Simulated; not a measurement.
## Electronic structure of C₂H₅BO₂ in real space

```xyz
10

B    -1.0688    0.1556    0.4980
C    -0.1984   -1.0957    0.1161
O     1.0819   -0.5000   -0.1213
C     0.8942    0.8552   -0.3760
O    -0.3406    1.2553    0.2104
H    -2.1689    0.2503    0.9445
H    -0.0883   -1.8527    0.8965
H    -0.5700   -1.6096   -0.7849
H     1.7113    1.4244    0.0732
H     0.8309    1.0660   -1.4534
```

Geometry: PBE0-D4/def2-TZVP.

Level of theory: RKS PBE0-D4/def2-TZVPP.

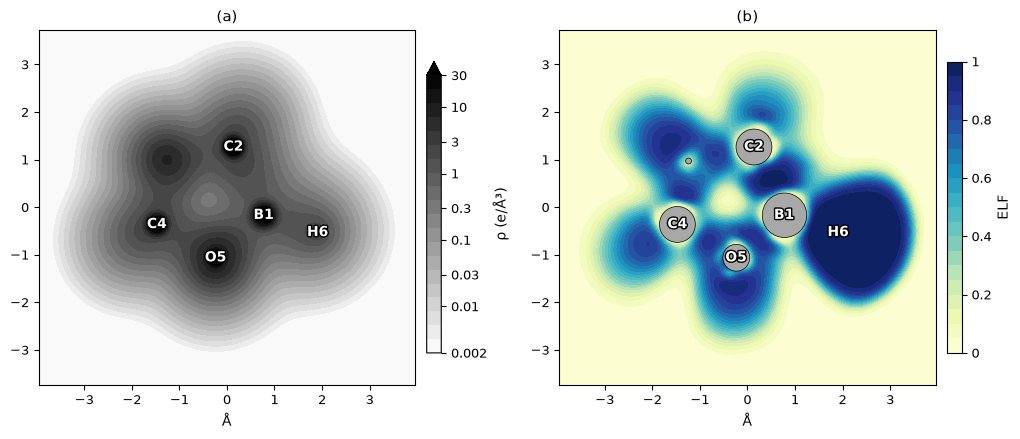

Figure 1. (a) electron density; (b) electron localisation function on the plane of atoms C2, B1 and O5. Grey discs cover the atomic cores in the ELF map.

Question: Interpret the plot.

Answer:
- The section cuts through B, C, O and H sites.
- B–O (1.35 Å): the density is about 2.2 e/Å³ at the midpoint; the ELF peaks at about 0.90 between the atoms, as expected for a short, strongly polar bond.
- C–B (1.57 Å): ρ is about 1.5 e/Å³ halfway; the ELF peaks at about 1 between the atoms (localised, covalent bonding).
- C–O (1.42 Å): the density is about 2 e/Å³ at the midpoint, with its minimum of 1.8 e/Å³ about 0.5 Å from C; the ELF peaks at about 0.90 between the atoms; a shared but strongly polarised pair.
- B–H (1.19 Å): ρ is about 1.3 e/Å³ halfway; the ELF climbs to about 1 towards the hydrogen, as it does in any bond to H; an ordinary covalent bond to hydrogen.
- The ELF also peaks beside O5 and O3, away from the bonds: lone-pair regions.

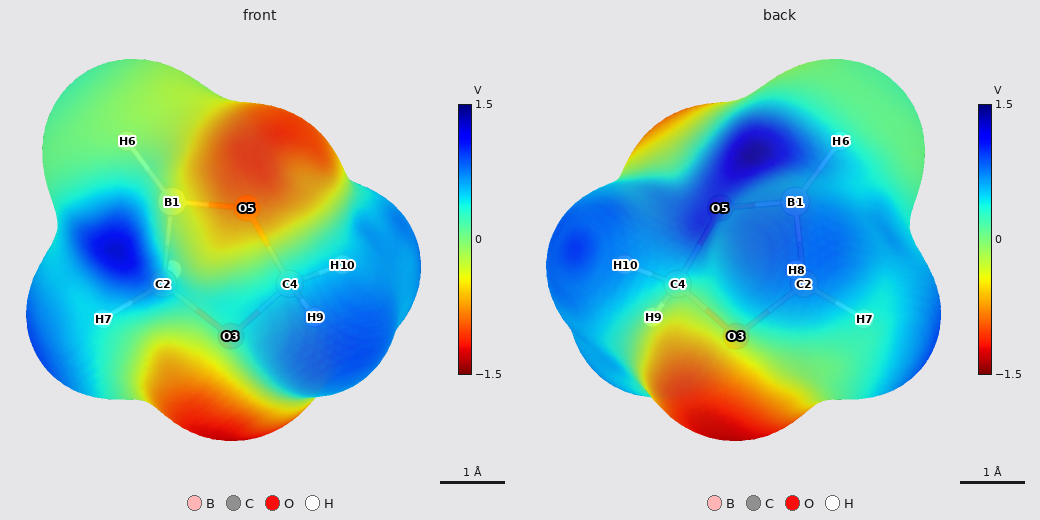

Figure 2. The molecular electrostatic potential painted on the density surface at 0.002 e/bohr³, seen from the front and from behind; the colour scale runs from red (negative) to blue (positive).

Question: Which sites attract a positive test charge, and which a negative one?

Answer: A positive charge is drawn to the negative regions and a negative charge to the positive ones. The most negative region (about −1.3 V, or −30 kcal/mol for a unit charge) lies over O3, the most positive (about +1.3 V, or +30 kcal/mol for a unit charge) over B1. O3 is a likely acceptor of a hydrogen bond.

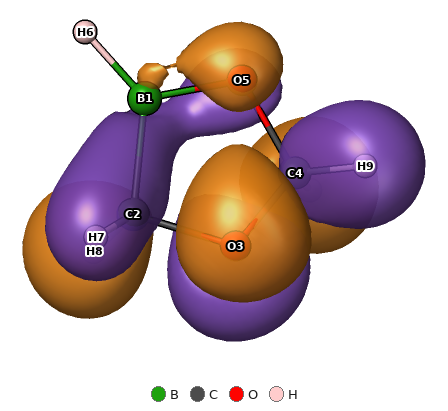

Figure 3. The HOMO at ±0.08 Å⁻³ᐟ² (orange and purple are the two phases), seen at a tilt.

Question: Describe this orbital and give its energy.

Answer: Its weight (Hirshfeld) is mainly on O3 (about 50 %), C4 (about 10 %), C2 (about 10 %), H10 (about 10 %) and H8 (about 5 %). Its energy is −7.63 eV.

Time and hardware: the PBE0-D4/def2-TZVPP single point behind this (10 atoms in its input) needed 2.4 s of wall time on 2 threads of Intel Xeon Platinum 8488C. Command: `dft run in.yaml --threads 2 --pin off --events-out ev --progress --plain --max-ram 4352MiB`. The host was shared with other jobs. The program was a development build.
